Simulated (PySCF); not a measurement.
Run report: C3H8NSi (charge −1), NMR shielding calculation

System: C3H8NSi, charge −1, SMILES C=CCN[SiH2-].
Method: GIAO PBE0/pcSseg-1 NMR shielding, non-relativistic, gas phase (PySCF 2.14.0).

The geometry comes from this level: GFN2-xTB. Figures and captions count atoms from 1; the log counts them from 0 in places.

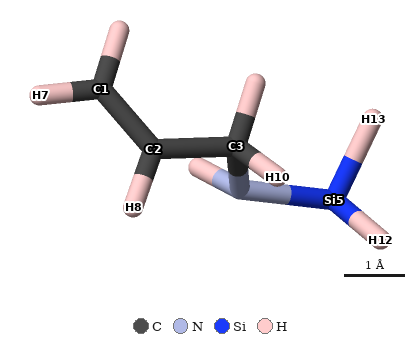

Figure 1. The structure as given in the input (stick view, seen at a tilt; atoms are numbered from 1 in the order of the input). Bond lengths as drawn: C–C 1.34 to 1.48 Å, C–H 1.08 to 1.11 Å, C–N 1.46 Å, H–N 1.01 Å, H–Si 1.50 to 1.51 Å and N–Si 1.76 Å.

The input
```
{"job": {"kind": "nmr", "xc": "PBE0", "basis": "pcSseg-1", "pop": true}, "charge": -1, "multiplicity": 1}
C     -2.176538     0.851438     0.129892
C     -1.398430    -0.227727    -0.044688
C      0.026311    -0.310825     0.353876
N      0.876165    -0.162380    -0.819755
Si     2.615346    -0.343025    -0.611049
H     -1.834637     1.703177     0.697701
H     -3.170876     0.923147    -0.286203
H     -1.763951    -1.055634    -0.642729
H      0.244044     0.451262     1.131350
H      0.258867    -1.296081     0.775317
H      0.630980     0.692277    -1.304101
H      2.699004    -1.707943     0.000881
H      2.989326     0.482800     0.601780
```

The first line tells a small driver script what to run in PySCF; the rest is the geometry in Å.

Launched with:
```bash
OMP_NUM_THREADS=1 python <driver script> task.json out
```

Output
```
coarse grid: 10904 points
cycle   1  E = -462.8708010655  dE =  3.436e-01  |g| = 4.810e-01  |ddm| = 3.188e+00
cycle   2  E = -462.8419398528  dE =  2.886e-02  |g| = 6.405e-01  |ddm| = 1.730e+00
cycle   3  E = -462.9419367214  dE = -1.000e-01  |g| = 1.137e-01  |ddm| = 9.410e-01
cycle   4  E = -462.9449001889  dE = -2.963e-03  |g| = 2.988e-02  |ddm| = 1.421e-01
cycle   5  E = -462.9450680663  dE = -1.679e-04  |g| = 1.345e-02  |ddm| = 3.585e-02
cycle   6  E = -462.9451142355  dE = -4.617e-05  |g| = 4.183e-03  |ddm| = 1.491e-02
cycle   7  E = -462.9451180601  dE = -3.825e-06  |g| = 9.628e-04  |ddm| = 4.532e-03
final grid: 99520 points
cycle   8  E = -462.9722837666  dE = -1.967e-05  |g| = 7.754e-03  |ddm| = 2.418e-02
cycle   9  E = -462.9722730253  dE =  1.074e-05  |g| = 1.019e-02  |ddm| = 1.885e-02
cycle  10  E = -462.9722987928  dE = -2.577e-05  |g| = 1.442e-03  |ddm| = 1.156e-02
cycle  11  E = -462.9722992937  dE = -5.009e-07  |g| = 2.184e-04  |ddm| = 1.329e-03
cycle  12  E = -462.9722993047  dE = -1.099e-08  |g| = 7.418e-05  |ddm| = 2.666e-04
cycle  13  E = -462.9722993058  dE = -1.121e-09  |g| = 2.804e-05  |ddm| = 7.732e-05
cycle  14  E = -462.9722993060  dE = -1.802e-10  |g| = 4.973e-06  |ddm| = 3.533e-05
```

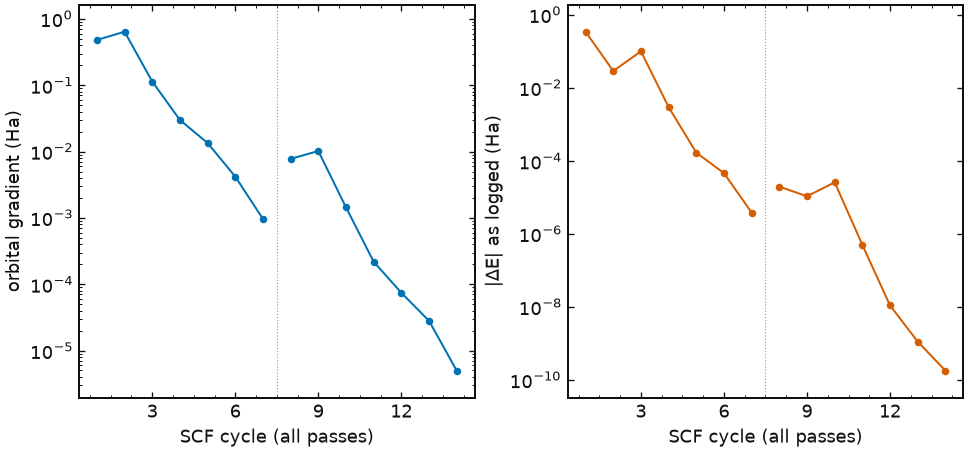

Figure 2. Convergence of the self-consistent field: orbital gradient and size of the energy change against the SCF cycle. The dotted line marks the change from a coarse to the final integration grid. The first 7 cycles use a coarse grid, the final grid takes over at cycle 8, and the field converges after 14 cycles in all.

```
converged SCF energy = -462.9722993060

GIAO shielding tensors (ppm)
atom      isotropic    diamagn.    paramagn.     s11        s22        s33       span
  0 C       77.784     254.722    -176.938    -24.831    102.254    155.928    180.759
  1 C       32.694     255.120    -222.426    -97.654     39.856    155.880    253.534
  2 C      113.290     244.795    -131.504     79.406    108.634    151.831     72.425
  3 N      215.417     317.645    -102.228    156.644    242.349    247.259     90.616
  4 Si     377.570     877.964    -500.394    186.883    392.381    553.445    366.562
  5 H       27.050      32.529      -5.479     24.075     26.305     30.769      6.694
  6 H       27.434      29.903      -2.470     25.141     26.147     31.013      5.872
  7 H       25.359      31.498      -6.139     21.778     26.207     28.090      6.312
  8 H       28.286      32.002      -3.715     25.621     27.173     32.065      6.444
  9 H       28.671      31.309      -2.638     26.139     28.504     31.371      5.231
 10 H       33.318      33.806      -0.488     24.655     33.650     41.649     16.994
 11 H       26.904      30.699      -3.795     23.003     25.677     32.031      9.028
 12 H       26.183      30.510      -4.327     21.267     26.081     31.202      9.936
```

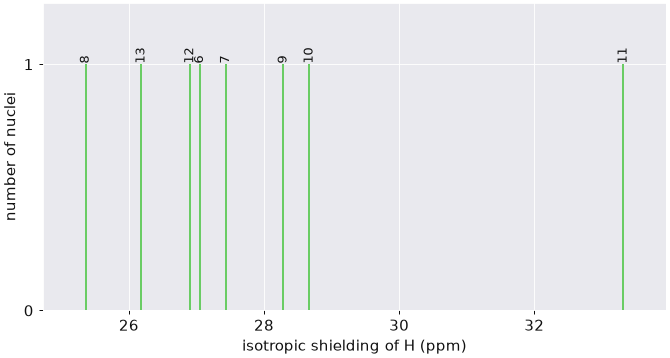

Figure 3. Isotropic shieldings of the hydrogen nuclei in this fixed geometry, labelled by atom number; shielding grows to the right, so chemical shift grows to the left. The least shielded is H8 (25.4 ppm), the most shielded H11 (33.3 ppm).

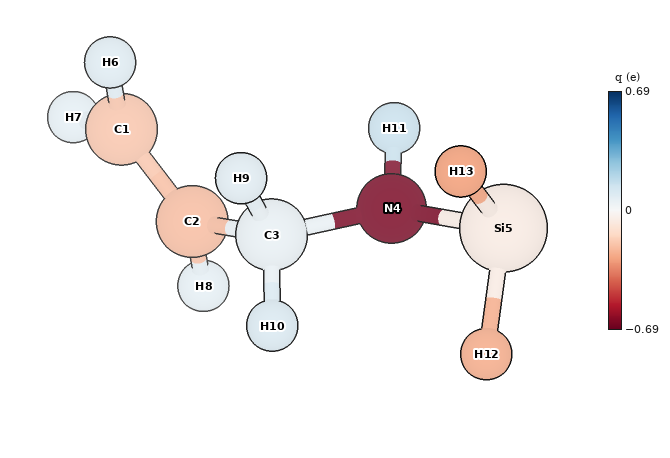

Figure 4. Mulliken charges, as the colour of each atom (ball-and-stick view, seen at a tilt; atoms are numbered from 1 in the order of the input; Mulliken charges depend strongly on the basis). By element: C −0.23 to +0.05, N −0.65, Si −0.05 and H −0.25 to +0.16 e.

Summary

```csv
quantity,value
outcome,converged
total energy,−462.972299 hartree
HOMO,0.86 eV
LUMO,3.62 eV
"isotropic shielding, C",32.7 to 113.3 ppm
"isotropic shielding, N",215.4 ppm
"isotropic shielding, Si",377.6 ppm
"isotropic shielding, H",25.4 to 33.3 ppm
hardware,"1 CPU thread, shared host"
wall time,11 s
peak memory,0.72 GiB
```

Settings chosen away from the usual ones: PBE0/pcSseg-1. The highest filled orbital lies above zero: either the extra electron isn't bound at this level, or the self-interaction error of the functional lifts the level.

Hardware: one thread of Arm Neoverse V2. The machine was shared with other jobs.
